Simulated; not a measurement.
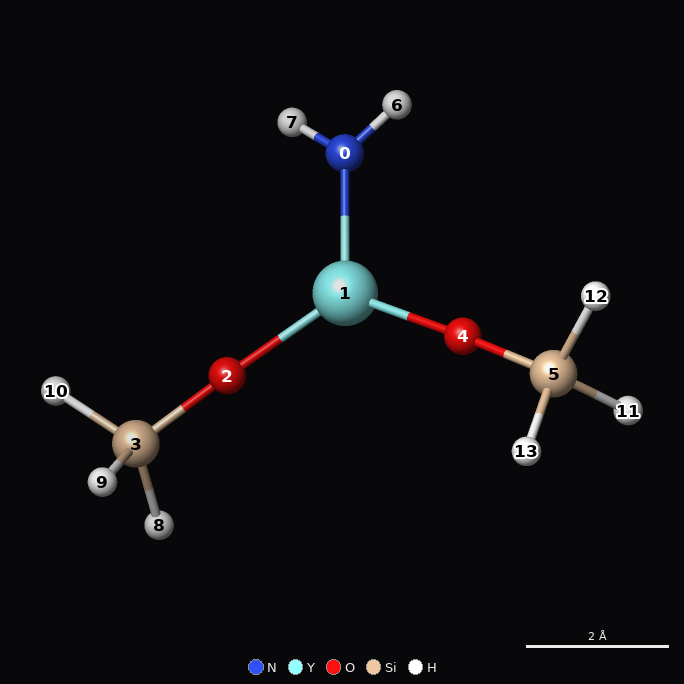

Starting geometry of the run. Atoms are numbered from 0, in the order of the input.

Input file:

```yaml
crystal:
  periodic: [false, false, false]
  atoms:
    - {symbol: N, position_ang: [-1.332144, -0.505675, 2.474714]}
    - {symbol: Y, position_ang: [-0.350590, -0.130219, 0.616001]}
    - {symbol: O, position_ang: [0.489392, -1.732211, -0.368413]}
    - {symbol: Si, position_ang: [1.177132, -2.955371, -1.184521]}
    - {symbol: O, position_ang: [-0.282057, 1.813893, -0.060022]}
    - {symbol: Si, position_ang: [-0.194188, 3.328116, -0.638569]}
    - {symbol: H, position_ang: [-1.781729, 0.176545, 3.073812]}
    - {symbol: H, position_ang: [-1.439154, -1.401462, 2.935919]}
    - {symbol: H, position_ang: [0.457545, -3.212742, -2.465023]}
    - {symbol: H, position_ang: [2.599494, -2.647929, -1.510500]}
    - {symbol: H, position_ang: [1.154131, -4.214382, -0.385787]}
    - {symbol: H, position_ang: [-1.434420, 3.683566, -1.386450]}
    - {symbol: H, position_ang: [-0.024771, 4.314230, 0.467079]}
    - {symbol: H, position_ang: [0.961370, 3.483641, -1.568260]}
basis:
  gaussian: {orbitals: def2-SVP}
hamiltonian: {xc: {name: BLYP}}
md: {timestep: 2 fs, n_steps: 20, ensemble: nvt_nose_hoover, temperature: 500, initial_velocities: maxwell_boltzmann, seed: 209}
```

It was started with:

```sh
dft run in.yaml --threads 2 --pin off --events-out ev --progress --plain --max-ram 22528MiB --backend cpu
```

What the program printed (its end):

```
mean field -22506.41311787 eV, -827.0954266872 hartree, gradient 9.0e-6 eV, S^2 0.000000; 1 other end points of the search recorded, 0 dependent functions left out
the calculation of the forces begins
reference -22506.41366806 eV, -827.0954469062 hartree; 35, 35 occupied and 114, 114 virtual orbitals, 1603 factors
md step    20: t =    40.00 fs  T =   314.5 K  F+E_penalty+E_count = -22506.41311787 eV  E_kin = 0.487810 eV  conserved = -22505.95565508 eV  (32 SCF iters)
Total energy: -22506.41366806 eV, -827.0954469062 hartree
Atom 0 at    -1.443609    -0.482174     2.534320 Å, force     0.450158    -0.260423    -0.194079 eV/Å
Atom 1 at    -0.355515    -0.123551     0.656907 Å, force     0.074968    -0.412899    -0.115072 eV/Å
Atom 2 at     0.445773    -1.893779    -0.296404 Å, force    -0.198066     0.902703     0.774709 eV/Å
Atom 3 at     1.225490    -2.978321    -1.290691 Å, force     0.542636    -0.742483     0.327474 eV/Å
Atom 4 at    -0.182341     1.854865    -0.063697 Å, force    -0.532864    -0.819471     0.472233 eV/Å
Atom 5 at    -0.211279     3.384027    -0.701957 Å, force     0.120702     0.880508    -0.409254 eV/Å
Atom 6 at    -1.881634     0.096383     3.302468 Å, force     0.402053    -1.016349    -0.668618 eV/Å
Atom 7 at    -1.368072    -1.515345     2.784986 Å, force    -0.430019     1.283575     0.250617 eV/Å
Atom 8 at     0.357345    -3.058869    -2.512133 Å, force     0.062927    -0.431622    -0.119218 eV/Å
Atom 9 at     2.601317    -2.498329    -1.754804 Å, force    -0.296546    -0.005198     0.159001 eV/Å
Atom 10 at     1.548846    -4.407097    -0.597536 Å, force    -0.534869     1.243999    -0.626223 eV/Å
Atom 11 at    -1.359248     3.683906    -1.715086 Å, force     0.352626    -0.275112     0.705910 eV/Å
Atom 12 at    -0.220867     4.498078     0.404513 Å, force    -0.022386    -0.691154    -0.664351 eV/Å
Atom 13 at     1.036555     3.463749    -1.548240 Å, force     0.008681     0.343927     0.106871 eV/Å
Dipole moment:    -0.218937    -0.020049     0.408223 e Å
```

Self-consistency was reached.

The run behind this (14 atoms in its input) took 77 s of wall time on 2 threads of AMD EPYC 7R13. The host was shared, so the time is rough. The program was a development build.
